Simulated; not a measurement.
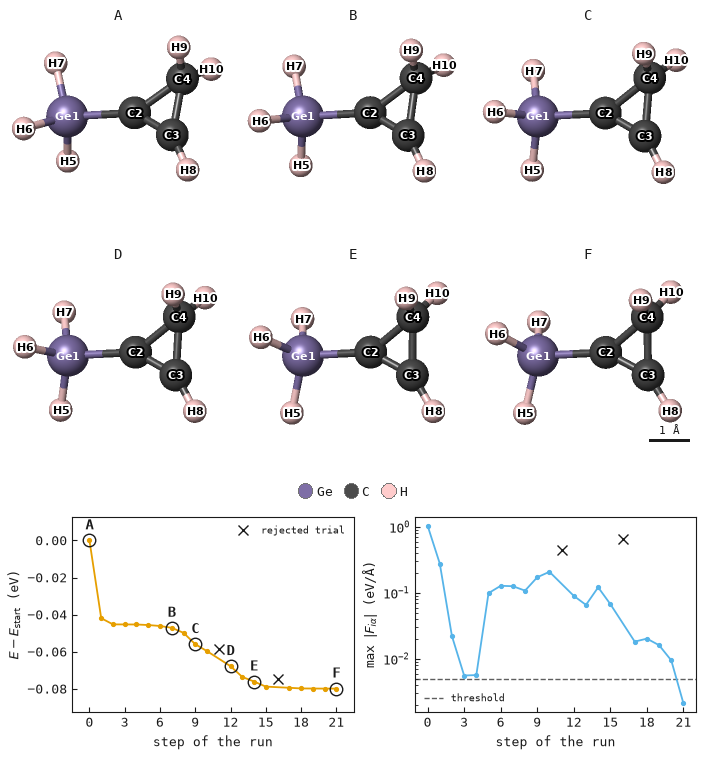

Frames of a relaxation of C3H6Ge, marked on the history of the run. Style: ball-and-stick. Shown at a tilt.

The start comes from PBE-D4/def2-SVP.

Theory: RKS PBE0-D4/def2-TZVP. Settings: force threshold 0.005 eV/Å; at most 150 steps.

What happens along the run?

H6 moves most after the best rigid fit: 0.87 Å. Largest moves by element: H 0.87 Å, C 0.36 Å, Ge 0.02 Å. Some distances before and after: C2–C3 1.316 → 1.294 Å, C4–H10 1.110 → 1.090 Å, C3–H8 1.096 → 1.077 Å, Ge1–C2 1.930 → 1.913 Å. Among other motions, torsion angles change about Ge1–C2 by about 60°. Over 19 accepted moves (21 points after the start) the energy falls by 0.080 eV. The largest force component goes from 1 to 0.0021 eV/Å. The line search rejected the trial steps at points 11, 16 of the run, counted from 0. From step 0 to 7: H atoms move most (0.20 Å), energy −0.047 eV. From step 7 to 9: H atoms move most (0.24 Å), energy −0.009 eV. From step 9 to 12: H6 moves most (0.10 Å), energy −0.012 eV. From step 12 to 14: H atoms move most (0.24 Å), energy −0.008 eV. From step 14 to 21: H6 moves most (0.10 Å), energy −0.004 eV.

| step | E − E(0), eV | largest force component, eV/Å | note |
| --- | --- | --- | --- |
| 0 | 0.0000 | 1.0461 |  |
| 1 | -0.0419 | 0.2789 |  |
| 2 | -0.0452 | 0.0221 |  |
| 3 | -0.0453 | 0.0056 |  |
| 4 | -0.0453 | 0.0057 |  |
| 5 | -0.0456 | 0.0991 |  |
| 6 | -0.0461 | 0.1281 |  |
| 7 | -0.0471 | 0.1263 |  |
| 8 | -0.0498 | 0.1082 |  |
| 9 | -0.0559 | 0.1726 |  |
| 10 | -0.0597 | 0.2088 |  |
| 11 | -0.0585 | 0.4447 | rejected |
| 12 | -0.0678 | 0.0901 |  |
| 13 | -0.0736 | 0.0658 |  |
| 14 | -0.0761 | 0.1215 |  |
| 15 | -0.0788 | 0.0676 |  |
| 16 | -0.0748 | 0.6564 | rejected |
| 17 | -0.0794 | 0.0183 |  |
| 18 | -0.0798 | 0.0203 |  |
| 19 | -0.0798 | 0.0161 |  |
| 20 | -0.0799 | 0.0095 |  |
| 21 | -0.0799 | 0.0021 |  |

The PBE0-D4/def2-TZVP relaxation behind this (10 atoms in its input) took 53 s on 4 threads of Arm Neoverse V2. Command: `dft run in.yaml --threads 4 --pin off --events-out ev --progress --plain --max-ram 10444MiB`. The host was shared with other jobs. The program was a development build.
